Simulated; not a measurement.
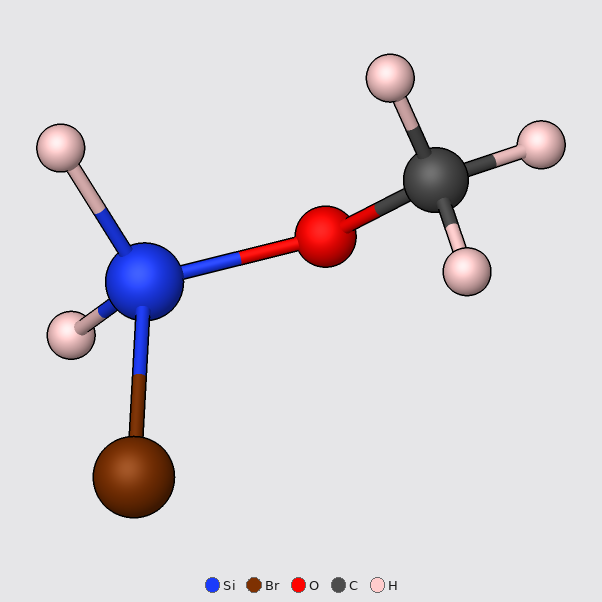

Harmonic vibrations computed with RKS PBE0-D4/def2-TZVP at a stationary point of the same level.

### Is this a minimum or a saddle point?

A minimum: no imaginary frequency, and the lowest mode lies at 80 cm⁻¹.

### How many vibrational modes are there, and where do they lie?

21 modes: 80, 92, 179, 273, 426, 610, 734, 792, 881, 946, 1155, 1183, 1216, 1480, 1494, 1498, 2235, 2285, 3027, 3096, 3136 cm⁻¹.

Timing: the PBE0-D4/def2-TZVP vibrational analysis behind this (9 atoms in its input) took 2 min (wall time) on 4 threads of Arm Neoverse V1. The host was shared, and the program was a development build.
